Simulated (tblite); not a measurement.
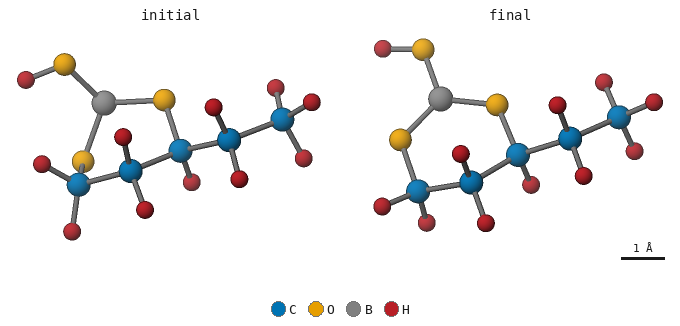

The structure of C5H11BO3 before (left) and after (right) a relaxation, at one scale.

The picture is a ball-and-stick view, seen at a tilt.

These are results of tblite, GFN2-xTB geometry optimisation, gas phase, not measurements. 

Summarise the run.

The atom that moves furthest after the best rigid fit is an H atom (1.31 Å). By element the largest moves are H 1.31 Å, O 1.15 Å, B 0.39 Å, C 0.37 Å. Some distances before and after: B–O 1.475 → 1.356 Å, B–O 1.474 → 1.377 Å, C–H 1.131 → 1.089 Å, C–C 1.491 → 1.527 Å. Among the angles between lasting bonds that change: C–O–B 103.8° → 118.9°, C–O–B 110.5° → 120.6°, O–B–O 114.1° → 123.8°. Among other motions, torsion angles change about C–O by about 75°, C–C by about 40°. Over 89 geometry steps the energy falls by 2.153 eV. Cost: 0.84 s on 1 thread of Intel(R) Xeon(R) Processor @ 2.70GHz (shared host).
